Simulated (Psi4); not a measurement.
# CH4ClGeO (SMILES [CH3][Ge]([OH])[Cl]) at USVWN5/6-31G(d) (spherical functions)

Aim: the energy change on altering one bond length of CH4ClGeO at USVWN5/6-31G* (spherical functions), from 2 runs. 

The results are computed with Psi4 1.11.

### Step 1. The system as given

The species is CH4ClGeO (8 atoms), meant as a doublet with charge 0. SMILES: `[CH3][Ge]([OH])[Cl]`. The coordinates come from a PBE0-D4/def2-TZVP relaxation. This is one conformer, not always the lowest.

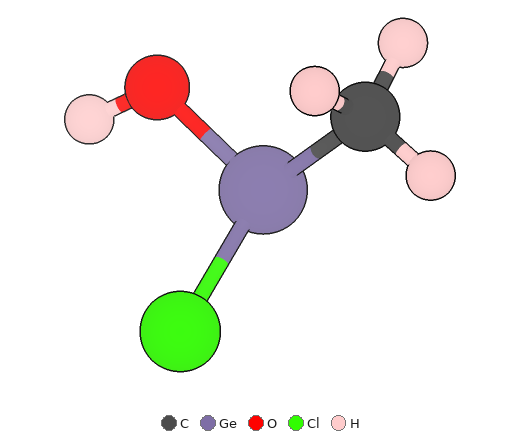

Viewed from a chosen angle; carbon dark grey, germanium purple, oxygen red, chlorine green, hydrogen pink.

### Step 2. Energy and forces at USVWN5/6-31G(d) (spherical functions)

Input file ch4clgeo.dat:

```
memory 2.2 GB

molecule molecule1 {
  0 2
  C      0.070000     1.235100    -0.045900
  Ge    -0.661500    -0.553500     0.272700
  O      0.714600    -1.504600     0.880000
  Cl    -1.247100    -1.432100    -1.639400
  H      0.419500     1.652400     0.898100
  H      0.906900     1.122600    -0.737600
  H     -0.694800     1.876200    -0.480900
  H      0.584600    -2.453200     0.797100
  symmetry c1
}

set basis 6-31G*
set reference uks
set puream true
set e_convergence 1e-09
set d_convergence 1e-08
set scf_type pk
set dft_radial_points 99
set dft_spherical_points 590
set maxiter 100

e_tot, wfn = gradient("scf", dft_functional={"name": "SVWN5", "x_functionals": {"LDA_X": {}}, "c_functionals": {"LDA_C_VWN": {}}}, return_wfn=True)
oeprop(wfn, "LOWDIN_CHARGES", "MAYER_INDICES", "MULLIKEN_CHARGES")
```

The run is started by

```
$ psi4 -i ch4clgeo.dat -o ch4clgeo.out -n 1
```

ch4clgeo.out:

```text
Psi4 1.11 release

gradient() will perform analytic gradient computation.

   => Loading Basis Set <=

    Name: 6-31G*
    Role: ORBITAL
    Keyword: BASIS

         ---------------------------------------------------------
                                   SCF
                              UKS Reference
                        1 Threads,   2098 MiB Core
         ---------------------------------------------------------

  ==> Geometry <==

    Molecular point group: c1
    Full point group: C1

    Geometry (in Angstrom), charge = 0, multiplicity = 2:

       Center              X                  Y                   Z               Mass
    ------------   -----------------  -----------------  -----------------  -----------------
         C            0.630707762046     1.930717562043     0.118484715346    12.000000000000
         GE          -0.100792237954     0.142117562043     0.437084715346    73.921177761000
         O            1.275307762046    -0.808982437957     1.044384715346    15.994914619570
[... 4 lines of this table left out ...]
         H            1.145307762046    -1.757582437957     0.961484715346     1.007825032230

  Running in c1 symmetry.

  Rotational constants: A =      0.17804  B =      0.09309  C =      0.07068 [cm^-1]
  Rotational constants: A =   5337.41451  B =   2790.89819  C =   2118.88134 [MHz]
  Nuclear repulsion =  363.285753670846702

  Charge       = 0
  Multiplicity = 2
  Electrons    = 67
  Nalpha       = 34
  Nbeta        = 33

  ==> Algorithm <==

  SCF Algorithm Type is PK.
  DIIS enabled.
  MOM disabled.
  Fractional occupation disabled.
  Guess Type is SAD.
  Energy threshold   = 1.00e-09
  Density threshold  = 1.00e-08
  Integral threshold = 1.00e-12

  ==> Primary Basis <==

  Basis Set: 6-31G*
    Blend: 6-31G*
    Number of shells: 40
    Number of basis functions: 86
    Number of Cartesian functions: 92
    Spherical Harmonics?: true
    Max angular momentum: 2

  ==> DFT Potential <==

   => LibXC <=

    Version 7.1.2

   => Composite Functional: SVWN5 <=

    Slater exchange
    Vosko, Wilk & Nusair (VWN5)

    Deriv               =              1
    GGA                 =          FALSE
    Meta                =          FALSE

    Exchange Hybrid     =          FALSE
    MP2 Hybrid          =          FALSE

   => Exchange Functionals <=

    1.0000         XC_LDA_X

   => Correlation Functionals <=

    1.0000     XC_LDA_C_VWN

   => LibXC Density Thresholds  <==

    XC_LDA_C_VWN:  1.00E-15
    XC_LDA_X:  1.00E-15

   => Molecular Quadrature <=

    Radial Scheme          =       TREUTLER
    Pruning Scheme         =           NONE
    Nuclear Scheme         =       TREUTLER

    Blocking Scheme        =         OCTREE
    BS radius alpha        =              1
    Pruning alpha          =              1
    Radial Points          =             99
    Spherical Points       =            590
    Total Points           =         443040
    Total Blocks           =           3174
    Max Points             =            256
    Max Functions          =             83
    Weights Tolerance      =       1.00E-15

  ==> Integral Setup <==

  Using in-core PK algorithm.
   Calculation information:
      Number of atoms:                   8
      Number of AO shells:              40
      Number of primitives:            116
      Number of atomic orbitals:        92
      Number of basis functions:        86

      Integral cutoff                 1.00e-12
      Number of threads:                 1

  Performing in-core PK
  Using 13998822 doubles for integral storage.
  We computed 294721 shell quartets total.
  Whereas there are 336610 unique shell quartets.

  ==> DiskJK: Disk-Based J/K Matrices <==

    J tasked:                  Yes
    K tasked:                   No
    wK tasked:                  No
    Memory [MiB]:             1375
    Schwarz Cutoff:          1E-12

  Cached 100.0% of DFT collocation blocks in 0.194 [GiB].

  Minimum eigenvalue in the overlap matrix is 1.9109405408E-02.
  Reciprocal condition number of the overlap matrix is 4.0216127833E-03.
    Using symmetric orthogonalization.

  ==> Pre-Iterations <==

  SCF Guess: Superposition of Atomic Densities via on-the-fly atomic UHF (no occupation information).

   -------------------------
    Irrep   Nso     Nmo
   -------------------------
     A         86      86
   -------------------------
    Total      86      86
   -------------------------

  ==> Iterations <==

                        Total Energy        Delta E     RMS |[F,P]|

   @UKS iter SAD: -2643.72460470593023   -2.64372e+03   0.00000e+00
   @UKS iter   1: -2645.25594983221208   -1.53135e+00   3.41166e-02 ADIIS/DIIS
   @UKS iter   2: -2636.47232005221531    8.78363e+00   8.95747e-02 ADIIS/DIIS
   @UKS iter   3: -2646.60679550239638   -1.01345e+01   1.71625e-02 ADIIS/DIIS
   @UKS iter   4: -2647.00918738900600   -4.02392e-01   4.86901e-03 ADIIS/DIIS
   @UKS iter   5: -2647.10313499858330   -9.39476e-02   1.34909e-03 ADIIS/DIIS
   @UKS iter   6: -2647.10979391172168   -6.65891e-03   4.77136e-04 ADIIS/DIIS
   @UKS iter   7: -2647.11075689251811   -9.62981e-04   1.81519e-04 ADIIS/DIIS
   @UKS iter   8: -2647.11083835244835   -8.14599e-05   7.50417e-05 DIIS
   @UKS iter   9: -2647.11085666386043   -1.83114e-05   1.44656e-05 DIIS
   @UKS iter  10: -2647.11085755000340   -8.86143e-07   2.80711e-06 DIIS
   @UKS iter  11: -2647.11085759080970   -4.08063e-08   3.85757e-07 DIIS
   @UKS iter  12: -2647.11085759152502   -7.15318e-10   1.56690e-07 DIIS
   @UKS iter  13: -2647.11085759163643   -1.11413e-10   3.59497e-08 DIIS
   @UKS iter  14: -2647.11085759164234   -5.91172e-12   8.61782e-09 DIIS
  Energy and wave function converged.

  ==> Post-Iterations <==

   Electrons on quadrature grid:
      Nalpha   =   34.0000003509 ; deviation = 3.509e-07
      Nbeta    =   33.0000003471 ; deviation = 3.471e-07
      Ntotal   =   67.0000006979 ; deviation = 6.979e-07

   @Spin Contamination Metric:   8.069627291E-04
   @S^2 Expected:                7.500000000E-01
   @S^2 Observed:                7.508069627E-01
   @S   Expected:                5.000000000E-01
   @S   Observed:                5.000000000E-01

    Orbital Energies [Eh]
    ---------------------

    Alpha Occupied:

       1A   -396.323480     2A   -100.276499     3A    -49.129993
       4A    -43.804193     5A    -43.803417     6A    -43.802734
       7A    -18.628405     8A     -9.789611     9A     -9.120377
[... 7 lines of this table left out ...]
      31A     -0.302915    32A     -0.277383    33A     -0.270668
      34A     -0.183220

    Alpha Virtual:

      35A     -0.014374    36A     -0.009993    37A      0.032288
      38A      0.059046    39A      0.097020    40A      0.107072
      41A      0.110168    42A      0.163658    43A      0.173472
[... 13 lines of this table left out ...]
      83A      3.250529    84A      3.270776    85A      3.342141
      86A      3.362659

    Beta Occupied:

       1A   -396.322525     2A   -100.275610     3A    -49.129498
       4A    -43.803580     5A    -43.802569     6A    -43.802116
       7A    -18.624451     8A     -9.786631     9A     -9.119384
[... 7 lines of this table left out ...]
      31A     -0.295175    32A     -0.272556    33A     -0.266894

    Beta Virtual:

      34A     -0.152943    35A     -0.004908    36A     -0.000238
      37A      0.039701    38A      0.066437    39A      0.103615
      40A      0.111706    41A      0.113369    42A      0.175006
[... 14 lines of this table left out ...]
      85A      3.350458    86A      3.369214

    Final Occupation by Irrep:
              A
    DOCC [    33 ]
    SOCC [     1 ]
    NA   [    34 ]
    NB   [    33 ]

  @UKS Final Energy: -2647.11085759164234

   => Energetics <=

    Nuclear Repulsion Energy =            363.2857536708467023
    One-Electron Energy =               -4410.6378167274360749
    Two-Electron Energy =                1517.4368684653488799
    DFT Exchange-Correlation Energy =    -117.1956630004014386
    Empirical Dispersion Energy =           0.0000000000000000
    VV10 Nonlocal Energy =                  0.0000000000000000
    Total Energy =                      -2647.1108575916423433

  UHF NO Occupations:
  HONO-2 :   32  A 1.9999482
  HONO-1 :   33  A 1.9997674
  HONO-0 :   34  A 1.0000000
  LUNO+0 :   35  A 0.0002326
  LUNO+1 :   36  A 0.0000518
  LUNO+2 :   37  A 0.0000341
  LUNO+3 :   38  A 0.0000263

Computation Completed

Properties will be evaluated at   0.000000,   0.000000,   0.000000 [a0]

Properties computed using the SCF density matrix

 Multipole Moments:

 ------------------------------------------------------------------------------------
     Multipole            Electronic (a.u.)      Nuclear  (a.u.)        Total (a.u.)
 ------------------------------------------------------------------------------------

 L = 1.  Multiply by 2.5417464519 to convert [e a0] to [Debye]
 Dipole X            :         -4.6430202            4.8220521            0.1790319
 Dipole Y            :         -3.6621512            4.0071201            0.3449690
 Dipole Z            :          2.0938753           -1.6786892            0.4151861
 Magnitude           :                                                    0.5687139

 ------------------------------------------------------------------------------------

	total time  =         11 seconds =       0.18 minutes

         ------------------------------------------------------------
                                   SCF GRAD
         ------------------------------------------------------------

  ==> Geometry <==

    Molecular point group: c1
    Full point group: C1

    Geometry (in Angstrom), charge = 0, multiplicity = 2:

       Center              X                  Y                   Z               Mass
    ------------   -----------------  -----------------  -----------------  -----------------
         C            0.630707762046     1.930717562043     0.118484715346    12.000000000000
         GE          -0.100792237954     0.142117562043     0.437084715346    73.921177761000
         O            1.275307762046    -0.808982437957     1.044384715346    15.994914619570
[... 4 lines of this table left out ...]
         H            1.145307762046    -1.757582437957     0.961484715346     1.007825032230

  Nuclear repulsion =  363.285753670846702

  ==> Basis Set <==

  Basis Set: 6-31G*
    Blend: 6-31G*
    Number of shells: 40
    Number of basis functions: 86
    Number of Cartesian functions: 92
    Spherical Harmonics?: true
    Max angular momentum: 2

  ==> DirectJKGrad: Integral-Direct SCF Gradients <==

    Gradient:                    1
    J tasked:                  Yes
    K tasked:                   No
    wK tasked:                  No
    Integrals threads:           1
    Schwarz Cutoff:          1E-12

  ==> DFT Potential <==

   => LibXC <=

    Version 7.1.2

   => Composite Functional: SVWN5 <=

    Slater exchange
    Vosko, Wilk & Nusair (VWN5)

    Deriv               =              1
    GGA                 =          FALSE
    Meta                =          FALSE

    Exchange Hybrid     =          FALSE
    MP2 Hybrid          =          FALSE

   => Exchange Functionals <=

    1.0000         XC_LDA_X

   => Correlation Functionals <=

    1.0000     XC_LDA_C_VWN

   => LibXC Density Thresholds  <==

    XC_LDA_C_VWN:  1.00E-15
    XC_LDA_X:  1.00E-15

   => Molecular Quadrature <=

    Radial Scheme          =       TREUTLER
    Pruning Scheme         =           NONE
    Nuclear Scheme         =       TREUTLER

    Blocking Scheme        =         OCTREE
    BS radius alpha        =              1
    Pruning alpha          =              1
    Radial Points          =             99
    Spherical Points       =            590
    Total Points           =         443040
    Total Blocks           =           3174
    Max Points             =            256
    Max Functions          =             83
    Weights Tolerance      =       1.00E-15

  -Total Gradient:
     Atom            X                  Y                   Z
    ------   -----------------  -----------------  -----------------
       1        0.001289209994     0.007803322970    -0.000267822038
       2        0.002626668408    -0.002124011113    -0.003401545368
       3       -0.007228704812    -0.019671894309    -0.002748842593
[... 4 lines of this table left out ...]
       8        0.004735713102     0.018175580890     0.002464030542

	total time  =          4 seconds =       0.07 minutes

Properties will be evaluated at   0.000000,   0.000000,   0.000000 [a0]
OEProp: No title given, name of density matrix used for the following properties is 'SCF alpha density'
  Mulliken Charges: (a.u.)
   Center  Symbol    Alpha    Beta     Spin     Total
       1     C     3.37724  3.22859  0.14865 -0.60583
       2    GE    16.18311 15.55545  0.62766  0.26144
       3     O     4.35860  4.22892  0.12968 -0.58753
[... 4 lines of this table left out ...]
       8     H     0.27872  0.28339 -0.00468  0.43789

   Total alpha = 34.00000, Total beta = 33.00000, Total charge =  0.00000

  Lowdin Charges: (a.u.)
   Center  Symbol    Alpha    Beta     Spin     Total
       1     C     3.33476  3.20186  0.13290 -0.53662
       2    GE    16.21676 15.59796  0.61880  0.18528
       3     O     4.28313  4.14963  0.13350 -0.43276
[... 4 lines of this table left out ...]
       8     H     0.32733  0.32890 -0.00158  0.34377

  Total alpha = 34.00000, Total beta = 33.00000, Total charge = -0.00000

  Mayer Bond Indices:

  Total Bond Index:
  Irrep: 1 Size: 8 x 8

                 1                   2                   3                   4                   5

    1     0.00000000000000     0.98112448770809     0.02492873563741     0.03734830473120     0.91544556604041
    2     0.98112448770809     0.00000000000000     1.17623795617915     1.01543272849851     0.01326235307957
    3     0.02492873563741     1.17623795617915     0.00000000000000     0.04501581046776    -0.00065921998829
[... 4 lines of this table left out ...]
    8     0.00384351442744     0.01799443196183     0.74805887188018     0.00355784120236    -0.00004886206293

                 6                   7                   8

    1     0.90720245501280     0.91852292990811     0.00384351442744
    2     0.01872092683163     0.01206136848258     0.01799443196183
    3     0.00211846165554     0.00230700830776     0.74805887188018
[... 4 lines of this table left out ...]
    8    -0.00035251712847     0.00070394310196     0.00000000000000

  Alpha Contribution:
  Irrep: 1 Size: 8 x 8

                 1                   2                   3                   4                   5

    1     0.00000000000000     0.48776278719498     0.00409664220457     0.00706288963642     0.45681966806727
    2     0.48776278719498     0.00000000000000     0.51907039928124     0.45143786925252     0.00690832895706
    3     0.00409664220457     0.51907039928124     0.00000000000000     0.01114073064982    -0.00080114807706
[... 4 lines of this table left out ...]
    8     0.00126323106269     0.00980042774292     0.37224768663097     0.00169392890654    -0.00002577594916

                 6                   7                   8

    1     0.45863770809231     0.45822451018216     0.00126323106269
    2     0.00693204767195     0.00641757384909     0.00980042774292
    3     0.00003762039839     0.00086587963967     0.37224768663097
[... 4 lines of this table left out ...]
    8    -0.00024305598010     0.00034935833860     0.00000000000000

  Beta Contribution:
  Irrep: 1 Size: 8 x 8

                 1                   2                   3                   4                   5

    1     0.00000000000000     0.49336170051311     0.02083209343284     0.03028541509478     0.45862589797314
    2     0.49336170051311     0.00000000000000     0.65716755689791     0.56399485924599     0.00635402412251
    3     0.02083209343284     0.65716755689791     0.00000000000000     0.03387507981794     0.00014192808877
[... 4 lines of this table left out ...]
    8     0.00258028336475     0.00819400421890     0.37581118524922     0.00186391229583    -0.00002308611377

                 6                   7                   8

    1     0.44856474692049     0.46029841972595     0.00258028336475
    2     0.01178887915968     0.00564379463350     0.00819400421890
    3     0.00208084125716     0.00144112866809     0.37581118524922
[... 4 lines of this table left out ...]
    8    -0.00010946114836     0.00035458476336     0.00000000000000

  Atomic Valences:

 #  #
 Irrep: 1
      1:    3.788415993465459
      2:    3.234834252741350
      3:    1.998007624139510
      4:    1.108100524080996
      5:    0.916265008504697
      6:    0.911615483355225
      7:    0.915953054984851
      8:    0.773757223382380

    Psi4 run time: 0:00:15.73
```

It took 17 s on 1 thread of AMD EPYC 9R45 (Zen 5), shared host; peak memory 0.56 GiB.

[end of part 1 of 2]
